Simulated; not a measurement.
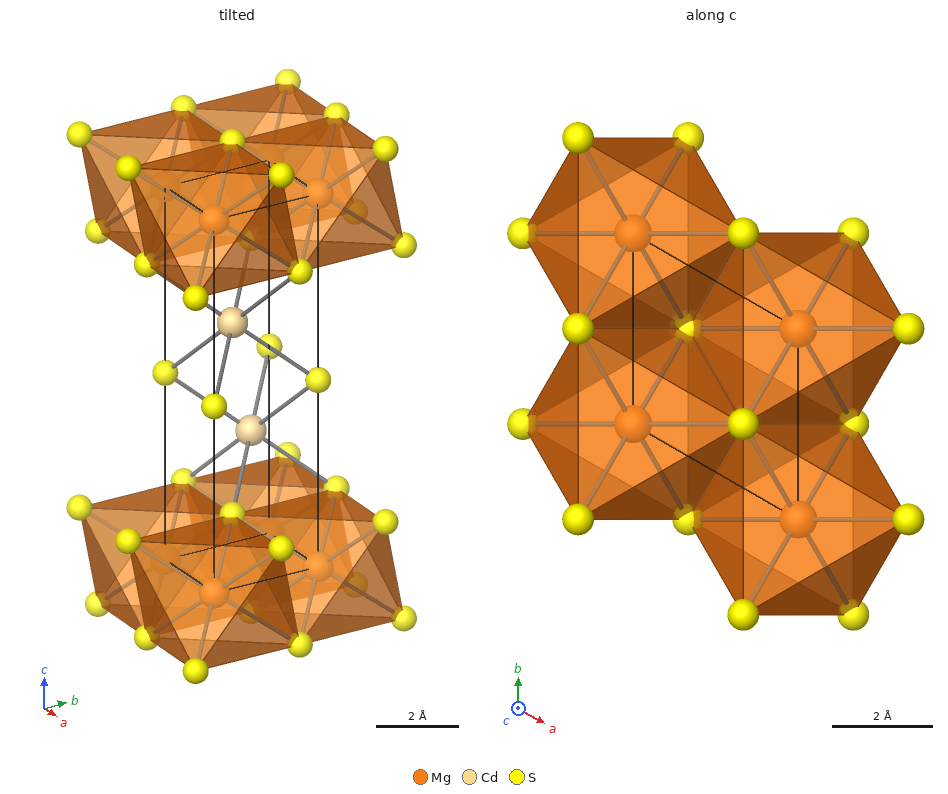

Crystal structure, polyhedral style, seen slightly off an axis and along the c axis. The lines enclose the conventional unit cell; boundary atoms appear with their images. Some neighbours outside the box are added.

MgCd$_{2}$S$_{3}$, space group P-3m1 (No. 164), a = 3.827 Å, b = 3.827 Å, c = 9.381 Å, α = 90.00°, β = 90.00°, γ = 120.00°. The structure comes from a structure type filled with these elements by a generator (whether the compound takes this form wasn't checked). Earlier steps of the study, as a rule a relaxation of our own, may have changed the cell and positions, so they can lie some per cent off the listed ones. An electronic-structure calculation with the program was run on it.

This one geometry was computed with an electronic-structure code (DFT, plane waves, PAW) at three levels of theory: LDA, PBE and r2SCAN.

**Which level gives the highest pressure at this volume, and what does that say about its equilibrium volume?**

Highest: PBE (0.0 GPa), which points to the largest equilibrium volume. Lowest, with the smallest volume: LDA (-5.8 GPa). Levels within 0.5 GPa of each other can't be told apart.

**How does the band gap change with the level of theory?**

LDA: a gap of 0.65 eV, indirect; PBE: a gap of 0.92 eV, indirect; r2SCAN: a gap of 1.43 eV, indirect.

**Collect the results in a table.**

| level | cutoff (eV) | k-mesh of the run's cell | gap (eV) | pressure (GPa) |
| --- | --- | --- | --- | --- |
| LDA | 420 | 12×12×4 | 0.65 | -5.8 |
| PBE | 420 | 12×12×4 | 0.92 | 0.0 |
| r2SCAN | 500 | 12×12×4 | 1.43 | -1.6 |

Gaps are taken on the k-mesh, the band path or extra points of each run.

Wall-clock times with 6 atoms in the input: LDA single point, 3.2 min; PBE single point, 3.6 min; r2SCAN single point, 5.4 min. They ran on one thread of Intel Xeon at 2.5 GHz (Skylake/Cascade Lake). Launch command: `dft run input.yaml --threads 1 --pin off --max-ram 2560MiB --backend cpu --events-out ev --progress --plain --runs-dir out`. Each time covers all that its run computed. The hosts were shared, and the program was a development build.
